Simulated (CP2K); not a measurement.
**A workflow on C4H5N (SMILES C=CC1=NC1)**

We compute a structure relaxation (PM3), then molecular dynamics (PM3) of C4H5N. 

The calculation is run with CP2K 2026.2.

3 further runs of the same task are left out: 1 that didn't finish, 2 set aside as unsound or not needed.

### 1 Starting point

C4H5N: 10 atoms, total charge 0, spin state singlet. SMILES: `C=CC1=NC1`. Geometry: relaxed at GFN2-xTB. This is one conformer, not always the lowest. The run starts from this shape.

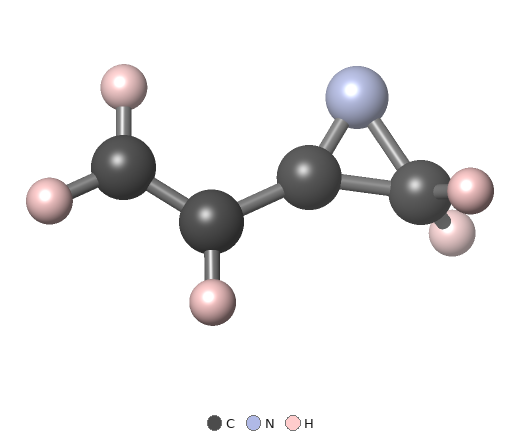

The structure, seen from a chosen angle (carbon dark grey, nitrogen light blue, hydrogen pink).

### 2 A geometry optimisation at PM3 (run 1)

Contents of mol.inp:

```
&GLOBAL
    PROJECT mol
    RUN_TYPE GEO_OPT
    PRINT_LEVEL LOW
&END GLOBAL
&FORCE_EVAL
    METHOD QS
    &DFT
        &QS
            METHOD PM3
            EPS_DEFAULT 1.0E-10
            &SE
                &COULOMB
                    CUTOFF [angstrom] 50
                    RC_RANGE [angstrom] 0
                &END COULOMB
                &EXCHANGE
                    CUTOFF [angstrom] 50
                    RC_RANGE [angstrom] 0
                &END EXCHANGE
            &END SE
        &END QS
        &POISSON
            PERIODIC NONE
            POISSON_SOLVER ANALYTIC
        &END POISSON
        &SCF
            SCF_GUESS ATOMIC
            EPS_SCF 1.0E-07
            MAX_SCF 100
            ADDED_MOS 2
            &DIAGONALIZATION
                ALGORITHM STANDARD
            &END DIAGONALIZATION
            &MIXING
                METHOD DIRECT_P_MIXING
                ALPHA 0.4
            &END MIXING
        &END SCF
        &PRINT
            &MOMENTS
                PERIODIC F
                REFERENCE COM
                MAX_MOMENT 1
            &END MOMENTS
            &MULLIKEN OFF
            &END MULLIKEN
            &HIRSHFELD OFF
            &END HIRSHFELD
        &END PRINT
    &END DFT
    &SUBSYS
        &CELL
            ABC 19.6 20.3 19.5
            PERIODIC NONE
        &END CELL
        &COORD
            C     -1.127950    -1.278420     0.939170
            C      0.032020    -0.803600     0.488730
            C      0.105420     0.402570    -0.260690
            N     -0.532150     1.370630    -0.764570
            C      0.950520     1.354760    -0.962020
            H     -2.049780    -0.755790     0.745810
            H     -1.185960    -2.191500     1.506790
            H      0.968670    -1.313770     0.673840
            H      1.310390     1.131910    -1.958500
            H      1.528830     2.083200    -0.408560
        &END COORD
        &TOPOLOGY
            &CENTER_COORDINATES
            &END CENTER_COORDINATES
        &END TOPOLOGY
    &END SUBSYS
&END FORCE_EVAL
&MOTION
    &GEO_OPT
        OPTIMIZER BFGS
        MAX_ITER 100
        MAX_FORCE 4.5E-04
        RMS_FORCE 3.0E-04
    &END GEO_OPT
    &PRINT
        &TRAJECTORY
            &EACH
                GEO_OPT 1
            &END EACH
        &END TRAJECTORY
        &FORCES ON
            &EACH
                GEO_OPT 1
            &END EACH
        &END FORCES
        &RESTART OFF
        &END RESTART
        &RESTART_HISTORY OFF
        &END RESTART_HISTORY
    &END PRINT
&END MOTION
```

Started as:

```console
$ OMP_NUM_THREADS=1 cp2k.psmp -i mol.inp -o mol.out
```

The log of the run:

```text
CP2K| version string:                                       CP2K version 2026.2
[...]
 GLOBAL| Method name                                                        CP2K
[...]
 GLOBAL| Run type                                                        GEO_OPT
[...]
                             - Atoms:                                         10
[...]
                             - Spherical basis functions:                     25
[...]
 Number of electrons:                                                         26
[...]
     1 P_Mix/Diag. 0.40E+00    0.0     0.78590771       -18.4251113039 -1.84E+01
[...]
  *** SCF run converged in    16 steps ***
[...]
 ENERGY| Total FORCE_EVAL ( QS ) energy [hartree]            -26.087027039095830
[...]
 OPT| Step number                                                              0
[...]
 OPT| Total energy [hartree]                                      -26.0870270391
[...]
 OPT| Step number                                                              5
[...]
 OPT| Total energy [hartree]                                      -26.0902568941
[...]
 OPT| Step number                                                              6
[...]
 OPT| Total energy [hartree]                                      -26.0902577918
[...]
 ***                    GEOMETRY OPTIMIZATION COMPLETED                      ***
[...]
    10 DIIS/Diag.  0.55E-07    0.0     0.00000008       -26.0902577918 -1.07E-13
  *** SCF run converged in    10 steps ***
  Core-core repulsion energy [eV]:                           1739.12950028814021
  Core Hamiltonian energy [eV]:                             -1081.06848481013435
  Two-electron integral energy [eV]:                        -2736.02607033326512
  Electronic energy [eV]:                                   -2449.08151997676714
  Total energy [eV]:                                         -709.95201968862682
  Atomic reference energy [eV]:                               713.73893853652919
  Heat of formation [kcal/mol]:                                87.32843014658714
[...]
 SE_DIPOLE| Moment [Debye]         -1.30286584       1.91330560      -0.98846189
 SE_DIPOLE| Derivative [a.u.]       0.00000000       0.00000000       0.00000000
 ENERGY| Total FORCE_EVAL ( QS ) energy [hartree]            -26.090257791779720
[...]
```

Wall time 1.8 s (1 thread of Intel Xeon Platinum 8259CL at 2.50GHz (Skylake/Cascade Lake), shared host); peak memory 0.19 GiB.

Steps, from the record of the run:

| step | energy from the first frame kept (eV) | largest force (eV/Å) |
| --- | --- | --- |
| 1 | 0.0000 | 0.2125 |
| 2 | -0.0070 | 0.1696 |
| 3 | -0.0090 | 0.1439 |
| 4 | -0.0097 | 0.0545 |
| 5 | -0.0099 | 0.0352 |
| 6 | -0.0100 | 0.0138 |
| 7 | -0.0100 | 0.0138 |

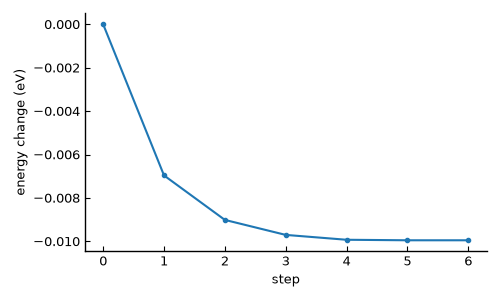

Energy along the run.

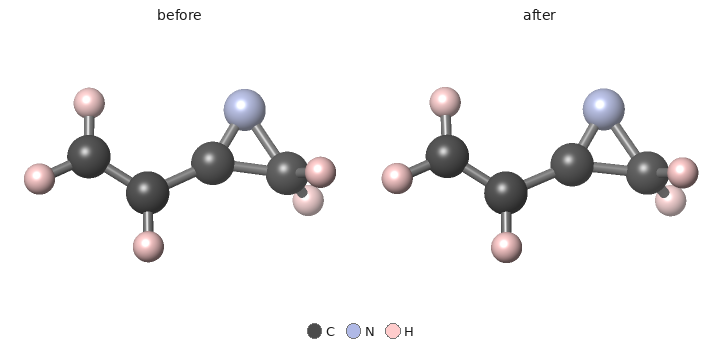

Before and after, at one scale.

After the run. Bond lengths: C1–C2 1.333 Å, C2–C3 1.429 Å, C3–N4 1.294 Å, C3–C5 1.465 Å, N4–C5 1.510 Å, C1–H6 1.087 Å, C1–H7 1.086 Å, C2–H8 1.097 Å, C5–H9 1.098 Å, C5–H10 1.098 Å. Some angles: C1–C2–C3 122.7°, C2–C3–N4 144.1°, C2–C3–C5 149.9°, N4–C3–C5 66.0°, C3–N4–C5 62.4°, C3–C5–N4 51.6°, C1–C2–H8 122.1°, C3–C2–H8 115.2°, C2–C1–H6 123.6°, C2–C1–H7 122.1°.

### 3 Molecular dynamics at PM3 (NVT dynamics, thermostat NOSE) (run 2)

Contents of gas.inp:

```
&GLOBAL
 PROJECT_NAME gas
 RUN_TYPE MD
 PRINT_LEVEL LOW
 SEED 9731
&END GLOBAL

&MOTION
 &MD
  ENSEMBLE NVT
  STEPS 80
  TIMESTEP 1
  TEMPERATURE 800
  &THERMOSTAT
   TYPE NOSE
   REGION GLOBAL
   &NOSE
    LENGTH 3
    TIMECON [fs] 50
   &END NOSE
  &END THERMOSTAT
 &END MD
 &PRINT
  &TRAJECTORY
   &EACH
    MD 1
   &END EACH
  &END TRAJECTORY
  &FORCES ON
   &EACH
    MD 1
   &END EACH
  &END FORCES
  &RESTART OFF
  &END RESTART
  &RESTART_HISTORY OFF
  &END RESTART_HISTORY
 &END PRINT
&END MOTION

&FORCE_EVAL
 METHOD Quickstep
 &DFT
  &QS
   METHOD PM3
   EPS_DEFAULT 1.0E-10
   &SE
    &COULOMB
     CUTOFF [angstrom] 50
     RC_RANGE [angstrom] 0
    &END COULOMB
    &EXCHANGE
     CUTOFF [angstrom] 50
     RC_RANGE [angstrom] 0
    &END EXCHANGE
   &END SE
  &END QS
  &POISSON
   PERIODIC NONE
   POISSON_SOLVER ANALYTIC
  &END POISSON
  &SCF
   SCF_GUESS ATOMIC
   EPS_SCF 1.0E-07
   MAX_SCF 100
   ADDED_MOS 2
   &DIAGONALIZATION
    ALGORITHM STANDARD
   &END DIAGONALIZATION
   &MIXING
    METHOD DIRECT_P_MIXING
    ALPHA 0.4
   &END MIXING
  &END SCF
  &PRINT
   &MOMENTS
    PERIODIC F
    REFERENCE COM
    MAX_MOMENT 1
   &END MOMENTS
   &MULLIKEN OFF
   &END MULLIKEN
   &HIRSHFELD OFF
   &END HIRSHFELD
  &END PRINT
 &END DFT
 &SUBSYS
  &CELL
   ABC 19.7 20.3 19.5
   PERIODIC NONE
  &END CELL
  &COORD
   C      8.919858     8.918457    10.921243
   C     10.084679     9.387709    10.474308
   C     10.190602    10.596036     9.718407
   N      9.517494    11.578098     9.210997
   C     11.012732    11.575261     9.002960
   H      7.966646     9.411925    10.749862
   H      8.850577     7.998509    11.494842
   H     11.033060     8.869390    10.661537
   H     11.407028    11.383171     7.995897
   H     11.622106    12.322929     9.528499
  &END COORD
  &TOPOLOGY
   &CENTER_COORDINATES
   &END CENTER_COORDINATES
  &END TOPOLOGY
 &END SUBSYS
&END FORCE_EVAL
```

Started as:

```console
$ OMP_NUM_THREADS=1 cp2k.psmp gas.inp > gas.out
```

The log of the run:

```text
CP2K| version string:                                       CP2K version 2026.2
[...]
 GLOBAL| Method name                                                        CP2K
[...]
 GLOBAL| Run type                                                             MD
[...]
                             - Atoms:                                         10
[...]
                             - Spherical basis functions:                     25
[...]
 Number of electrons:                                                         26
[...]
     1 P_Mix/Diag. 0.40E+00    0.0     0.78467048       -18.5020219765 -1.85E+01
[...]
  *** SCF run converged in    17 steps ***
[...]
 ENERGY| Total FORCE_EVAL ( QS ) energy [hartree]            -26.090257791579930
[...]
 MD| Step number                                                               1
[...]
    15 DIIS/Diag.  0.50E-07    0.0     0.00000009       -26.0730887721 -6.39E-14
  *** SCF run converged in    15 steps ***
  Core-core repulsion energy [eV]:                           1735.71306576717825
  Core Hamiltonian energy [eV]:                             -1080.59782869992796
  Two-electron integral energy [eV]:                        -2729.20012794060358
  Electronic energy [eV]:                                   -2445.19789267022998
  Total energy [eV]:                                         -709.48482690305161
  Atomic reference energy [eV]:                               713.73893853652919
  Heat of formation [kcal/mol]:                                98.10215257866160
[...]
 SE_DIPOLE| Moment [Debye]         -1.45817798       1.33946089      -1.70242814
 SE_DIPOLE| Derivative [a.u.]      -0.00030376       0.00006718      -0.00031538
 ENERGY| Total FORCE_EVAL ( QS ) energy [hartree]            -26.073088772076858
[...]
 MD| Temperature [K]                             879.043076           538.006588
[...]
```

It took 6 s on 1 thread of Intel Xeon Platinum 8259CL at 2.50GHz (Skylake/Cascade Lake), shared host; peak memory 0.19 GiB.

The path in brief:

| step | potential energy change (eV) | largest force (eV/Å) | temperature (K) |
| --- | --- | --- | --- |
| 0 | 0.0000 | 0.0138 | 800 |
| 4 | 0.3095 | 2.9952 | 527 |
| 8 | 0.7570 | 3.5668 | 128 |
| 12 | 0.5490 | 4.8381 | 332 |
| 16 | 0.2227 | 1.5086 | 662 |
| 20 | 0.3688 | 3.6787 | 563 |
| 24 | 0.6712 | 4.4944 | 322 |
| 28 | 0.7470 | 3.5941 | 263 |
| 32 | 0.4666 | 2.2583 | 537 |
| 36 | 0.3502 | 3.9769 | 690 |
| 40 | 0.6669 | 3.5561 | 451 |
| 44 | 0.6672 | 4.0507 | 463 |
| 48 | 0.5177 | 1.8052 | 623 |
| 52 | 0.6729 | 3.8302 | 523 |
| 56 | 0.6406 | 5.8598 | 604 |
| 60 | 0.5631 | 4.2008 | 693 |
| 64 | 0.6438 | 2.8298 | 630 |
| 68 | 0.8939 | 4.8259 | 425 |
| 72 | 0.7994 | 3.5180 | 541 |
| 76 | 0.3133 | 2.8420 | 1006 |
| 80 | 0.4672 | 3.8142 | 879 |

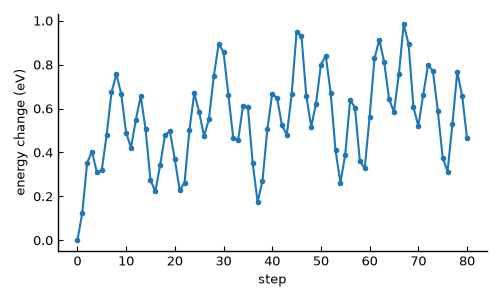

Energy along the run.

### 4 What came out

```
                                      quantity          value
           run 1, PM3: total energy at the end   -26.09026 Eh
                     run 1, PM3: dipole moment         2.52 D
                 run 1, PM3: heat of formation  87.3 kcal/mol
run 2, PM3: potential energy of the last frame   -26.07309 Eh
```

The optimisation (run 1, PM3) took 6 steps. The run spans only 80 fs, so it is not equilibrated: the temperature averages 611 K over its second half, against 800 K at the start.
